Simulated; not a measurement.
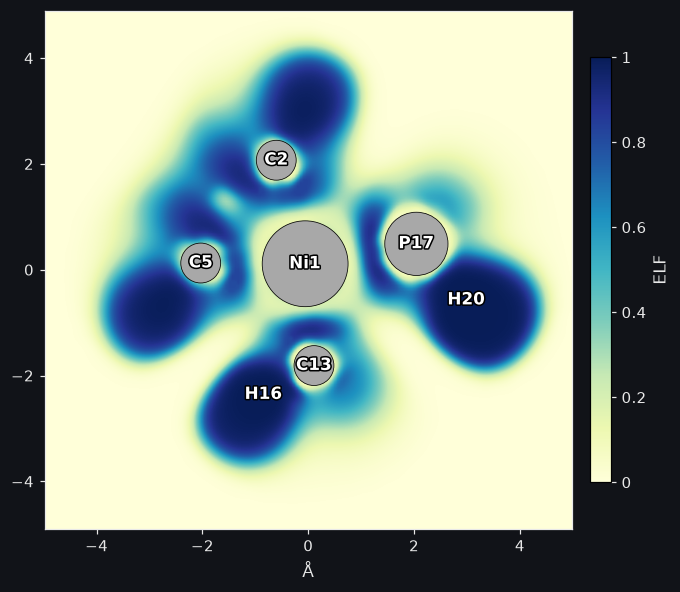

C$_{5}$H$_{13}$NiP (Ni(methallyl)Me(PH3)). ELF on the plane of atoms C13, Ni1 and P17. Grey discs cover the atomic cores.

Geometry: PBE0-D4/def2-SVP.

Level of theory: RKS PBE0-D4/def2-TZVP.

Input file:

```
crystal:
  periodic: [false, false, false]
  atoms:
    - {symbol: Ni, position_ang: [0.132900, 0.361986, -0.396434]}
    - {symbol: C, position_ang: [-1.126119, 0.633901, 1.181976]}
    - {symbol: C, position_ang: [-0.018064, -0.175071, 1.513820]}
    - {symbol: C, position_ang: [-0.201214, -1.630208, 1.841307]}
    - {symbol: C, position_ang: [1.266623, 0.342585, 1.228572]}
    - {symbol: H, position_ang: [-1.065132, 1.721487, 1.314582]}
    - {symbol: H, position_ang: [-2.133988, 0.216014, 1.277237]}
    - {symbol: H, position_ang: [-0.201597, -1.764280, 2.935699]}
    - {symbol: H, position_ang: [-1.156784, -2.017470, 1.458574]}
    - {symbol: H, position_ang: [0.615509, -2.241991, 1.431608]}
    - {symbol: H, position_ang: [1.467891, 1.413307, 1.355313]}
    - {symbol: H, position_ang: [2.141265, -0.305635, 1.327787]}
    - {symbol: C, position_ang: [1.601586, 0.210620, -1.641943]}
    - {symbol: H, position_ang: [1.625374, 1.070454, -2.338631]}
    - {symbol: H, position_ang: [1.468912, -0.694292, -2.265937]}
    - {symbol: H, position_ang: [2.597426, 0.142601, -1.177174]}
    - {symbol: P, position_ang: [-1.368226, 0.605327, -1.896311]}
    - {symbol: H, position_ang: [-2.101418, 1.823889, -1.926844]}
    - {symbol: H, position_ang: [-2.494962, -0.263162, -1.941044]}
    - {symbol: H, position_ang: [-1.049982, 0.549928, -3.282156]}
basis:
  gaussian: {orbitals: def2-TZVP, initial_orbitals: start.molden}
hamiltonian: {xc: pbe0, dispersion: d4}
scf: {omitted_lower_state_checks: [starts]}
output: {orbitals: {seedname: orbitals}}
```

Run with:

```sh
dft run in.yaml --threads 4 --pin off --events-out ev --progress --plain --max-ram 8704MiB
```

**Interpret the plot.**

The section cuts through Ni, C, H and P sites. C–Ni (1.93 Å): the ELF peaks at about 0.90 in the valence shell of C, 0.7 Å from its nucleus, and is about 0.45 at the midpoint. Ni–P (2.14 Å): the ELF peaks at about 0.90 between the atoms. C–H (1.10 Å): the ELF climbs to about 1 towards the hydrogen, as it does in any bond to H; a covalent bond by its length. C–Ni (1.98 Å): the ELF peaks at about 0.80 in the valence shell of C, 0.7 Å from its nucleus, and is about 0.30 at the midpoint. C–Ni (2.04 Å): the ELF peaks at about 0.80 in the valence shell of C, 0.7 Å from its nucleus, and is about 0.30 at the midpoint.

The PBE0-D4/def2-TZVP single point behind this (20 atoms in its input) took 18 s of wall time on 4 threads of Arm Neoverse N1. The host was shared, and the program was a development build.
